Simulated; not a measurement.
**Run report: Cr, single-point calculation**

The run: single-point calculation of Cr (slab, 4 atoms in the cell). Method and program: DFT, r2SCAN, all-electron LAPW, scalar-relativistic.

The run did not end well.

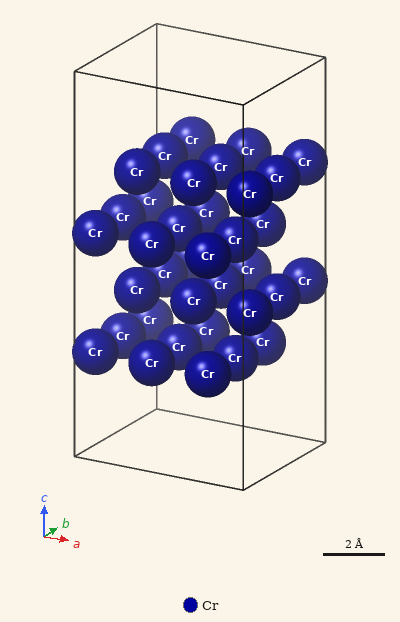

Fig. 1: The structure as given in the input (spheres-only view of the 3 × 3 repeat of the cell, with the vacuum cut short, seen slightly off an axis). An atom can appear more than once, as a periodic image.

### The input
```yaml
crystal:
  lattice:
    - [2.4503953683, 0.0, 0.0]
    - [-0.8167984561, 2.3102549086, 0.0]
    - [0.0, 0.0, 22.0022]
  atoms:
    - { symbol: Cr, position: [0.25, 0.25, 0.3635995873], spin: 2.0 }
    - { symbol: Cr, position: [0.75, 0.75, 0.4545331954], spin: 2.0 }
    - { symbol: Cr, position: [0.25, 0.25, 0.545466804], spin: 2.0 }
    - { symbol: Cr, position: [0.75, 0.75, 0.6364004127], spin: 2.0 }
magnetization:
  spin_polarized: true
kpoints:
  mp_grid: { grid: [16, 16, 1] }
scf:
  occupations: { method: fermi_dirac, width: 0.08 }
hamiltonian:
  xc: r2scan
  pseudopotentials: { kind: all_electron, lapw: { basis_error: 0.001 } }
output:
  forces: true
  stress: true
  eigenvalues: true
  populations: true
  dos: { projected: true, de: 0.2, e_range: [-14, 8] }
efield:
  axis: 3
  amplitude: 0
  dipole_correction: true
```

Run on 2 threads of Arm Neoverse N1, 24 GiB of memory available, shared host.

Launch command:
```bash
dft run input.yaml --threads 2 --pin off --max-ram 6144MiB --backend cpu --events-out ev --progress --plain --runs-dir out
```

### Log
```
Cr: projections on atomic orbitals take those of the free atom 1s2 2s2 2p6 3s2 3p6 3d5 4s1, of charge +0.00 (hamiltonian.pseudopotentials.projection_atoms)
LAPW: plane waves up to 9.017 Å⁻¹, error target 1.0e-3 eV per atom; small_component_spin mean_spin; Cr in spheres of 1.225 Å, 14 of its electrons in bands, Dirac shells [] (how accurate: hamiltonian.pseudopotentials.lapw.basis_error, Limitations)
Engine: dft, aarch64-unknown-linux-gnu
Pseudopotentials: kind: all_electron
Pseudopotential: Cr, LAPW, valence charge 14, lapw/all_electron/scalar/gaussian/Cr, Koelling and Harmon's equation, gaussian nucleus
Functional definition: r2SCAN
  parameter k0 = 0.174
  parameter k1 = 0.065
  parameter a1 = 4.9479
  exchange = r2scan_x(k0 = k0, k1 = k1, a1 = a1)
  correlation = r2scan_c
Crystal: 4 atoms, lattice volume = 124.555 Å³
Basis set: ecut = 309.7861248838548 eV, 1567 PW (Γ), exchange–correlation at level 3
Bands: 39, of which v1, the nominal top of the filled ones, is band 28 counted from 1 (27 counted from 0)
Symmetry: 4 space group operations
k-points: 73 of 256
Non-local potential: Cr, projectors of the file, none
Initial density: superposition of atomic densities (neutral atoms: chi_scale 0, normalization atom)
Starting moments: Σ|m| = 8 μB on 4 of 4 sites
Initial wavefunctions: plane waves of lowest kinetic energy (no species holds an atomic orbital)
Functional: x = r2scan, c = r2scan; τ floored in thin density (d = 2e-4 eV/Å³)
iter 1 solved again at ethr=4.54e-2 eV; its pass at ethr=1.00e-1 eV (dr2=2.54e1 eV) is discarded
SCF iter   1: F=—  HF=-114399.685797 eV  |F-HF|=—  |Δ(HF+E_count)|=         —  Δρ=3.16e-2 (↑2.59e-2 ↓3.16e-2)  dr2=2.41e1  dr2_τ=6.16e-1  dr2_m=4.04e-1  M=5.564 μB ∫|m|=5.568 μB  β_m=0.99  ethr=4.54e-2  p=-0.000 e·Å  D=-1.63e-14 V/Å  ΔV_dip=0.00 eV  dr2_dipole=1.31e-15  V_vac-E_F(+/−)=7.86/7.86 eV  ⟨swp⟩=2.0  Hψ=39554  notcnv=0
Mixer restart at iter 1: flushing history
efield: sawtooth ramp at fractional position 0.9500 (placed from the atoms, in the widest stretch of the axis that holds none; the zero of the levels goes with the place), width 0.1000; the density the first Hamiltonian is built on has a dipole p = 0.000 e·Å; the dipole correction subtracts the counter field D = 2.60e-13 V/Å, which shifts the + side's vacuum level by -0.00 eV against the − side's; the planar-averaged density in the ramp window peaks in size at 5.9e-6 e/Å³
preconditioner: auto → LDOS  [metal: Δε(μ)=0.002 eV  Ē_g=5.022 eV  σ=0.080 eV  W_gap=0.01  n_scr=16 (ndim 8)  ℏωp=16.3 eV  f_vac=0.554  D(μ)=5.99/eV (n_scr^D=56)]
spin=Collinear: LDOS preconditioning applied to the charge; magnetization (m = ρ↑ − ρ↓) channel mixes plain (no charge-response kernel on spin).
SCF iter   2: F=—  HF=-114398.951428 eV  |F-HF|=—  |Δ(HF+E_count)|=   7.34e-1  Δρ=2.26e-2 (↑2.26e-2 ↓2.10e-2)  dr2=8.86e0  dr2_τ=3.55e-1  dr2_m=1.30e-1  M=4.393 μB ∫|m|=4.492 μB  β_m=1.00  ethr=4.31e-2  p=-0.000 e·Å  D=-2.16e-9 V/Å  ΔV_dip=0.00 eV  dr2_dipole=5.52e-16  V_vac-E_F(+/−)=6.53/6.53 eV  ⟨swp⟩=2.0  Hψ=17801  notcnv=0  κ⁻¹=1.0e0(r=1)
iter 3 solved again at ethr=1.34e-3 eV; its pass at ethr=1.58e-2 eV (dr2=7.51e-1 eV) is discarded
SCF iter   3: F=—  HF=-114401.372794 eV  |F-HF|=—  |Δ(HF+E_count)|=    2.42e0  Δρ=1.06e-2 (↑1.06e-2 ↓1.05e-2)  dr2=6.86e-1  dr2_τ=4.47e-1  dr2_m=2.46e-2  M=2.188 μB ∫|m|=2.497 μB  β_m=1.00  ethr=1.34e-3  p=-0.000 e·Å  D=-6.32e-8 V/Å  ΔV_dip=0.00 eV  dr2_dipole=3.24e-13  V_vac-E_F(+/−)=4.10/4.10 eV  ⟨swp⟩=3.0  Hψ=30864  notcnv=0  κ⁻¹=4.1e-2(r=2)
eigensolver tolerance schedule: the retry pair's looser diagonalisation over-reported the residual by 0.09 of it (diagonalisation noise at 0.10 of the residual, at the tolerance the schedule requests for it); recorded, not acted on — ethr = c·dr2/N_el stays at c = 1.0e-1
SCF iter   4: F=—  HF=-114401.438519 eV  |F-HF|=—  |Δ(HF+E_count)|=         —  Δρ=1.16e-2 (↑1.16e-2 ↓8.60e-3)  dr2=2.99e-1  dr2_τ=5.38e-2  dr2_m=1.78e-2  M=2.004 μB ∫|m|=2.190 μB  β_m=0.86  ethr=1.23e-3  p=-0.000 e·Å  D=-4.50e-7 V/Å  ΔV_dip=0.00 eV  dr2_dipole=1.07e-12  V_vac-E_F(+/−)=4.67/4.67 eV  ⟨swp⟩=3.0  Hψ=19157  notcnv=0  κ⁻¹=4.1e-2(r=2)
the basis was enlarged: its passes take 18.6 MiB over the memory plan, 2 of 2 planned eigensolver slots
SCF iter   5: F=—  HF=-114401.980779 eV  |F-HF|=—  |Δ(HF+E_count)|=         —  Δρ=1.25e-2 (↑1.25e-2 ↓7.45e-3)  dr2=1.96e-1  dr2_τ=9.68e-2  dr2_m=5.22e-2  M=1.171 μB ∫|m|=1.502 μB  β_m=0.53  ethr=5.33e-4  p=-0.000 e·Å  D=-2.40e-6 V/Å  ΔV_dip=0.00 eV  dr2_dipole=2.02e-11  V_vac-E_F(+/−)=4.78/4.78 eV  ⟨swp⟩=2.6  Hψ=18434  notcnv=0  κ⁻¹=4.1e-2(r=2)
SCF iter   6: F=—  HF=-114402.240394 eV  |F-HF|=—  |Δ(HF+E_count)|=   2.60e-1  Δρ=9.45e-3 (↑9.45e-3 ↓5.75e-3)  dr2=1.16e-1  dr2_τ=4.19e-2  dr2_m=3.15e-2  M=0.906 μB ∫|m|=1.324 μB  β_m=0.52  ethr=3.50e-4  p=-0.000 e·Å  D=-2.51e-6 V/Å  ΔV_dip=0.00 eV  dr2_dipole=2.85e-11  V_vac-E_F(+/−)=4.78/4.78 eV  ⟨swp⟩=2.2  Hψ=17669  notcnv=0  κ⁻¹=4.6e-3(r=3)
SCF iter   7: F=—  HF=-114402.439988 eV  |F-HF|=—  |Δ(HF+E_count)|=   2.00e-1  Δρ=3.73e-3 (↑3.73e-3 ↓2.73e-3)  dr2=2.02e-2  dr2_τ=2.13e-2  dr2_m=7.76e-3  M=0.404 μB ∫|m|=0.966 μB  β_m=1.00  ethr=2.08e-4  p=-0.000 e·Å  D=-2.52e-6 V/Å  ΔV_dip=0.00 eV  dr2_dipole=4.46e-11  V_vac-E_F(+/−)=4.74/4.74 eV  ⟨swp⟩=2.8  Hψ=18418  notcnv=0  κ⁻¹=2.1e-4(r=4)
SCF iter   8: F=—  HF=-114402.507193 eV  |F-HF|=—  |Δ(HF+E_count)|=   6.72e-2  Δρ=3.43e-3 (↑3.43e-3 ↓1.86e-3)  dr2=1.81e-2  dr2_τ=7.74e-3  dr2_m=4.17e-3  M=0.388 μB ∫|m|=0.627 μB  β_m=0.94  ethr=3.61e-5  p=-0.000 e·Å  D=-1.68e-6 V/Å  ΔV_dip=0.00 eV  dr2_dipole=2.33e-11  V_vac-E_F(+/−)=4.88/4.88 eV  ⟨swp⟩=3.0  Hψ=19256  notcnv=0  κ⁻¹=7.7e-5(r=5)
SCF iter   9: F=—  HF=-114402.532584 eV  |F-HF|=—  |Δ(HF+E_count)|=   2.54e-2  Δρ=1.06e-3 (↑1.01e-3 ↓1.06e-3)  dr2=1.36e-2  dr2_τ=1.11e-3  dr2_m=2.20e-4  M=0.007 μB ∫|m|=0.112 μB  β_m=0.53  ethr=3.23e-5  p=-0.000 e·Å  D=-1.08e-6 V/Å  ΔV_dip=0.00 eV  dr2_dipole=1.60e-11  V_vac-E_F(+/−)=5.01/5.01 eV  ⟨swp⟩=3.0  Hψ=18934  notcnv=0  κ⁻¹=4.7e-5(r=6)
SCF iter  10: F=—  HF=-114402.534379 eV  |F-HF|=—  |Δ(HF+E_count)|=   1.80e-3  Δρ=1.35e-3 (↑1.35e-3 ↓1.17e-3)  dr2=2.64e-3  dr2_τ=2.14e-3  dr2_m=1.16e-3  M=-0.005 μB ∫|m|=0.083 μB  β_m=0.33  ethr=2.42e-5  p=-0.000 e·Å  D=-9.20e-7 V/Å  ΔV_dip=0.00 eV  dr2_dipole=9.66e-12  V_vac-E_F(+/−)=4.94/4.94 eV  ⟨swp⟩=2.1  Hψ=16527  notcnv=0  κ⁻¹=1.8e-5(r=7)
SCF iter  11: F=—  HF=-114402.536648 eV  |F-HF|=—  |Δ(HF+E_count)|=   2.27e-3  Δρ=7.19e-4 (↑5.83e-4 ↓7.19e-4)  dr2=9.24e-4  dr2_τ=2.03e-4  dr2_m=3.38e-4  M=-0.000 μB ∫|m|=0.078 μB  β_m=0.30  ethr=4.71e-6  p=-0.000 e·Å  D=-6.07e-7 V/Å  ΔV_dip=0.00 eV  dr2_dipole=5.33e-12  V_vac-E_F(+/−)=5.00/5.00 eV  ⟨swp⟩=3.0  Hψ=17904  notcnv=0  κ⁻¹=3.1e-6(r=8)
SCF iter  12: F=—  HF=-114402.538633 eV  |F-HF|=—  |Δ(HF+E_count)|=   1.98e-3  Δρ=3.94e-4 (↑3.94e-4 ↓2.32e-4)  dr2=3.88e-4  dr2_τ=1.75e-4  dr2_m=9.54e-5  M=0.023 μB ∫|m|=0.065 μB  β_m=0.38  ethr=1.65e-6  p=-0.000 e·Å  D=-1.21e-7 V/Å  ΔV_dip=0.00 eV  dr2_dipole=3.43e-13  V_vac-E_F(+/−)=5.03/5.03 eV  ⟨swp⟩=3.0  Hψ=18252  notcnv=0  κ⁻¹=8.6e-7(r=8)
SCF iter  13: F=—  HF=-114402.539201 eV  |F-HF|=—  |Δ(HF+E_count)|=   5.68e-4  Δρ=1.74e-4 (↑1.52e-4 ↓1.74e-4)  dr2=4.10e-5  dr2_τ=1.16e-5  dr2_m=2.87e-5  M=0.005 μB ∫|m|=0.035 μB  β_m=1.00  ethr=6.92e-7  p=0.000 e·Å  D=8.60e-8 V/Å  ΔV_dip=-0.00 eV  dr2_dipole=5.22e-14  V_vac-E_F(+/−)=5.04/5.04 eV  ⟨swp⟩=2.9  Hψ=17920  notcnv=0  κ⁻¹=1.3e-5(r=8)
SCF iter  14: F=—  HF=-114402.539518 eV  |F-HF|=—  |Δ(HF+E_count)|=   3.17e-4  Δρ=3.43e-5 (↑3.43e-5 ↓2.65e-5)  dr2=8.98e-6  dr2_τ=1.57e-6  dr2_m=3.87e-7  M=0.009 μB ∫|m|=0.020 μB  β_m=1.00  ethr=7.33e-8  p=0.000 e·Å  D=3.07e-8 V/Å  ΔV_dip=-0.00 eV  dr2_dipole=6.14e-15  V_vac-E_F(+/−)=5.04/5.04 eV  ⟨swp⟩=3.0  Hψ=18847  notcnv=0  κ⁻¹=4.3e-6(r=8)
SCF iter  15: F=—  HF=-114402.539531 eV  |F-HF|=—  |Δ(HF+E_count)|=   1.26e-5  Δρ=2.22e-5 (↑2.22e-5 ↓2.08e-5)  dr2=3.10e-6  dr2_τ=4.03e-7  dr2_m=1.90e-7  M=0.007 μB ∫|m|=0.016 μB  β_m=1.00  ethr=1.60e-8  p=0.000 e·Å  D=5.26e-8 V/Å  ΔV_dip=-0.00 eV  dr2_dipole=2.50e-14  V_vac-E_F(+/−)=5.04/5.04 eV  ⟨swp⟩=3.0  Hψ=17367  notcnv=0  κ⁻¹=4.6e-6(r=8)
SCF iter  16: F=—  HF=-114402.539546 eV  |F-HF|=—  |Δ(HF+E_count)|=   1.51e-5  Δρ=1.34e-5 (↑1.16e-5 ↓1.34e-5)  dr2=4.25e-7  dr2_τ=7.20e-8  dr2_m=7.12e-8  M=0.005 μB ∫|m|=0.009 μB  β_m=1.00  ethr=5.54e-9  p=0.000 e·Å  D=5.29e-8 V/Å  ΔV_dip=-0.00 eV  dr2_dipole=5.32e-14  V_vac-E_F(+/−)=5.04/5.04 eV  ⟨swp⟩=3.0  Hψ=18534  notcnv=0  κ⁻¹=1.2e-6(r=8)
SCF iter  17: F=—  HF=-114402.539552 eV  |F-HF|=—  |Δ(HF+E_count)|=   5.72e-6  Δρ=6.85e-6 (↑5.92e-6 ↓6.85e-6)  dr2=1.20e-7  dr2_τ=2.19e-8  dr2_m=2.74e-8  M=0.003 μB ∫|m|=0.006 μB  β_m=1.00  ethr=7.58e-10  p=0.000 e·Å  D=4.09e-8 V/Å  ΔV_dip=-0.00 eV  dr2_dipole=3.49e-14  V_vac-E_F(+/−)=5.05/5.05 eV  ⟨swp⟩=3.1  Hψ=19320  notcnv=0  κ⁻¹=1.4e-6(r=8)
SCF iter  18: F=—  HF=-114402.539553 eV  |F-HF|=—  |Δ(HF+E_count)|=   1.31e-6  Δρ=2.86e-6 (↑2.34e-6 ↓2.86e-6)  dr2=2.36e-8  dr2_τ=5.05e-9  dr2_m=5.09e-9  M=0.001 μB ∫|m|=0.003 μB  β_m=1.00  ethr=2.14e-10  p=0.000 e·Å  D=2.22e-8 V/Å  ΔV_dip=-0.00 eV  dr2_dipole=1.06e-14  V_vac-E_F(+/−)=5.04/5.04 eV  ⟨swp⟩=3.4  Hψ=20171  notcnv=0  κ⁻¹=4.8e-6(r=8)
SCF iter  19: F=—  HF=-114402.539553 eV  |F-HF|=—  |Δ(HF+E_count)|=   1.29e-7  Δρ=1.95e-6 (↑1.95e-6 ↓1.91e-6)  dr2=4.98e-9  dr2_τ=2.27e-9  dr2_m=2.92e-9  M=0.001 μB ∫|m|=0.002 μB  β_m=1.00  ethr=4.21e-11  p=0.000 e·Å  D=1.60e-8 V/Å  ΔV_dip=-0.00 eV  dr2_dipole=5.19e-15  V_vac-E_F(+/−)=5.04/5.04 eV  ⟨swp⟩=3.0  Hψ=18276  notcnv=0  κ⁻¹=1.0e-6(r=8)
SCF iter  20: F=—  HF=-114402.539553 eV  |F-HF|=—  |Δ(HF+E_count)|=   1.10e-7  Δρ=1.42e-6 (↑1.31e-6 ↓1.42e-6)  dr2=3.43e-9  dr2_τ=1.11e-9  dr2_m=1.58e-9  M=0.001 μB ∫|m|=0.002 μB  β_m=1.00  ethr=8.90e-12  p=0.000 e·Å  D=1.19e-8 V/Å  ΔV_dip=-0.00 eV  dr2_dipole=2.90e-15  V_vac-E_F(+/−)=5.04/5.04 eV  ⟨swp⟩=3.1  Hψ=20106  notcnv=0  κ⁻¹=7.1e-7(r=8)
SCF iter  21: F=—  HF=-114402.539553 eV  |F-HF|=—  |Δ(HF+E_count)|=   9.68e-8  Δρ=8.82e-7 (↑6.42e-7 ↓8.82e-7)  dr2=4.25e-9  dr2_τ=5.28e-10  dr2_m=4.26e-10  M=0.000 μB ∫|m|=0.001 μB  β_m=1.00  ethr=6.12e-12  p=0.000 e·Å  D=5.28e-9 V/Å  ΔV_dip=-0.00 eV  dr2_dipole=7.79e-16  V_vac-E_F(+/−)=5.04/5.04 eV  ⟨swp⟩=4.0  Hψ=20959  notcnv=0  κ⁻¹=9.1e-7(r=8)
SCF iter  22: F=—  HF=-114402.539553 eV  |F-HF|=—  |Δ(HF+E_count)|=   2.12e-8  Δρ=4.01e-7 (↑3.60e-7 ↓4.01e-7)  dr2=4.41e-10  dr2_τ=8.27e-10  dr2_m=1.30e-10  M=0.000 μB ∫|m|=0.000 μB  β_m=1.00  ethr=6.12e-12  p=0.000 e·Å  D=6.05e-10 V/Å  ΔV_dip=-0.00 eV  dr2_dipole=1.45e-16  V_vac-E_F(+/−)=5.04/5.04 eV  ⟨swp⟩=3.0  Hψ=19414  notcnv=0  κ⁻¹=9.9e-6(r=8)
SCF iter  23: F=—  HF=-114402.539553 eV  |F-HF|=—  |Δ(HF+E_count)|=   6.10e-9  Δρ=2.08e-7 (↑2.08e-7 ↓1.91e-7)  dr2=5.06e-10  dr2_τ=8.02e-12  dr2_m=7.79e-12  M=0.000 μB ∫|m|=0.000 μB  β_m=0.54  ethr=2.33e-12 (applied; sched 1.00e-12)  p=-0.000 e·Å  D=-8.60e-10 V/Å  ΔV_dip=0.00 eV  dr2_dipole=2.04e-17  V_vac-E_F(+/−)=5.04/5.04 eV  ⟨swp⟩=3.5  Hψ=20297  notcnv=0  κ⁻¹=1.2e-5(r=8)
```

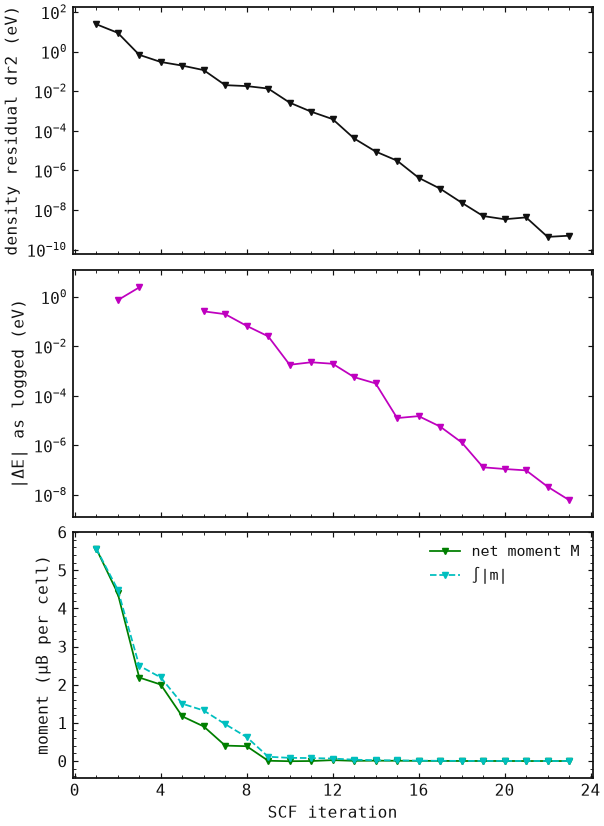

Fig. 2: Convergence of the self-consistent field: density residual dr2, size of the energy change and magnetic moment against the SCF iteration. The run ended after 23 iterations. The net moment goes from 5.6 to 0.0 μB per cell, and ∫|m| falls to zero.

```
Error: SIGTERM received: cancelled by the caller after 23 completed SCF iterations
```

### Outcome

| quantity | value |
| --- | --- |
| outcome | stopped at the time limit |
| wall time | 15 min (CPU time 30 min) |
| peak memory | 1.6 GiB |

### Diagnosis

The run was cut off by its time limit, so the output is incomplete.
